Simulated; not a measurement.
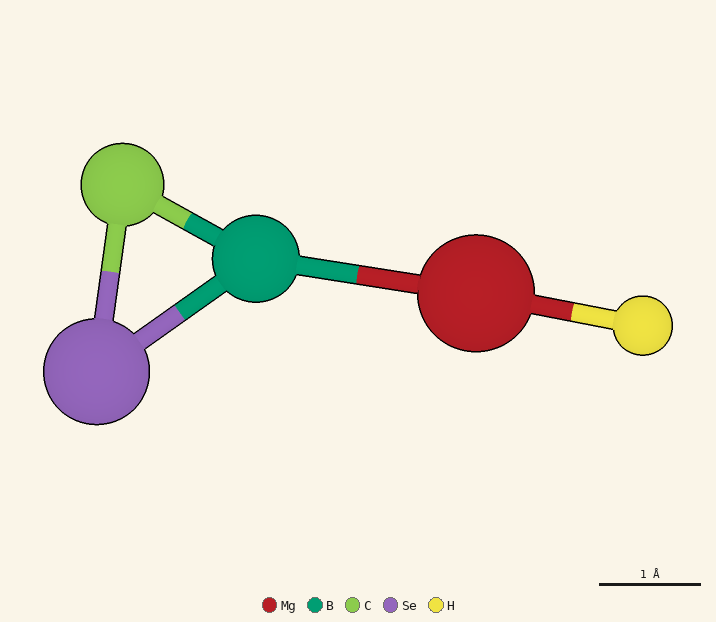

A ball-and-stick model of a molecule.

Computed geometry: PBE0-D4/def2-TZVP optimisation. No frequency run is at hand to confirm it as a minimum.

Question: Give the formula.

Answer: CHBMgSe, 5 atoms: 1 carbon, 1 hydrogen, 1 boron, 1 magnesium and 1 selenium.

Question: Count the bonded pairs by element.

Answer: 1 B–Mg, 1 C–B, 1 Mg–H, 1 C–Se, 1 B–Se. Sticks follow a distance rule.

More results for the same structure follow; atom numbers are the same in all pictures, views and colours differ.

**Symmetry**

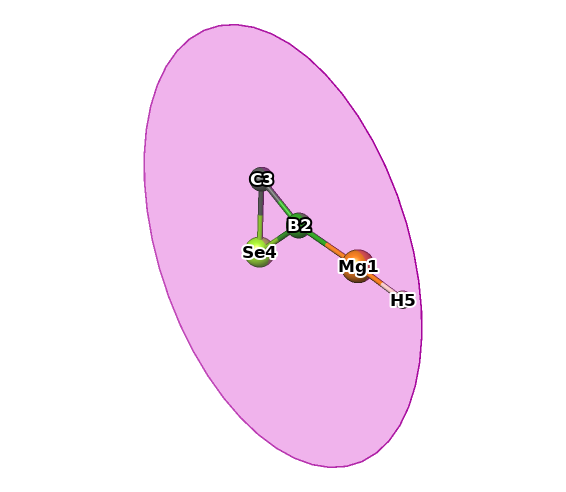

A disc through the centre of mass is drawn in. Atoms fade into the background with distance from the viewer. No frequency run is at hand to confirm it as a minimum.

Question: Is the plane of the disc a mirror plane of the structure?

Answer: Yes. The reflection leaves Mg1, B2, C3, Se4, H5 in place. The point group is Cs.

**Dipole moment**

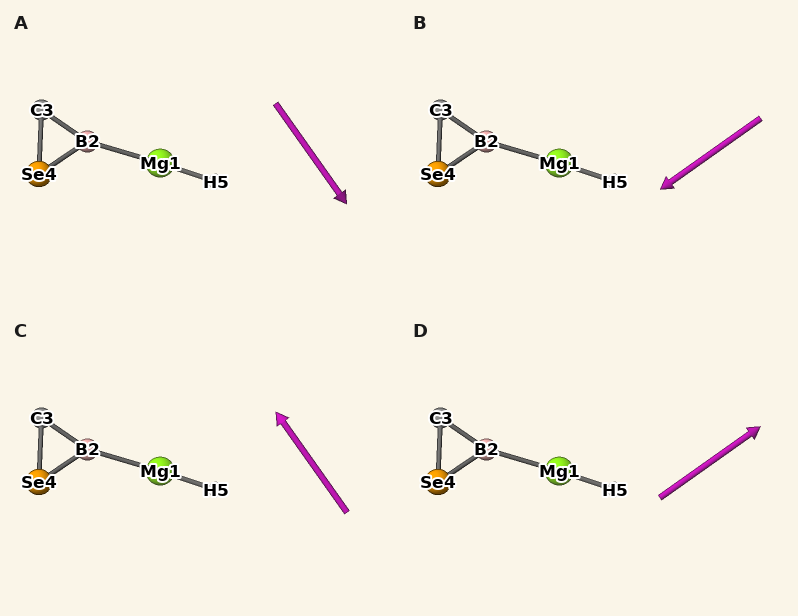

The same molecule four times, each with an arrow. No frequency run is at hand to confirm it as a minimum. Properties computed with RKS PBE0-D4/def2-TZVP.

Question: Which arrow points along the dipole moment, from the negative to the positive end?

Answer: A. The dipole moment is 2.18 D; it points from the side of C3 to the side of H5 (the outermost atoms at the two ends).

**Charges**

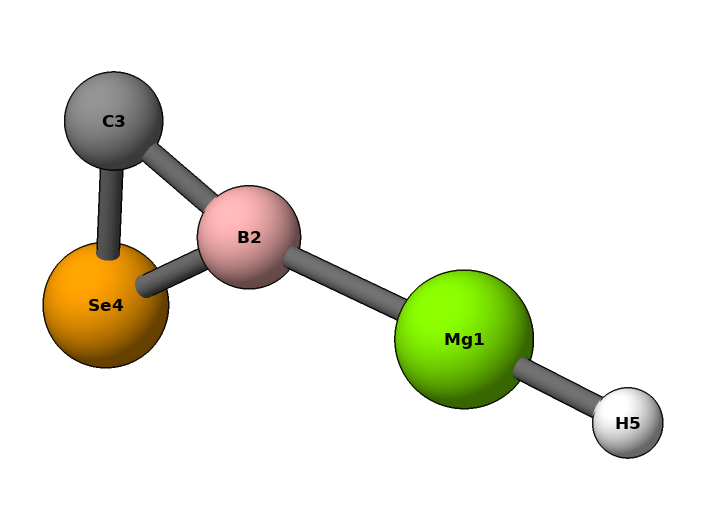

The questions are on Mulliken charges. No frequency run is at hand to confirm it as a minimum. Method: RKS PBE0-D4/def2-TZVP.

Give the Mulliken charges atom by atom.

| atom | value (e) |
| --- | --- |
| Mg1 | 0.28 |
| B2 | −0.08 |
| C3 | −0.17 |
| Se4 | 0.12 |
| H5 | −0.15 |

**Electronic properties**

No frequency run is at hand to confirm it as a minimum. Properties computed with RKS PBE0-D4/def2-TZVPP.

What does the calculation give?

- HOMO energy (Kohn–Sham orbital): −6.29 eV
- LUMO energy (Kohn–Sham orbital): −3.31 eV
- HOMO–LUMO gap: 2.98 eV

Mulliken values depend strongly on the basis set and can even reverse the polarity of a bond.

Wall time of the runs with 5 atoms in the input: PBE0-D4/def2-TZVPP, 2.8 s; PBE0-D4/def2-TZVP, 27 s. They ran on 2 threads of Arm Neoverse V2. Launch command: `dft run in.yaml --threads 2 --pin off --events-out ev --progress --plain --max-ram 4352MiB`. The times give a sense of scale, and aren't a controlled comparison. The hosts were shared, and the program was a development build.
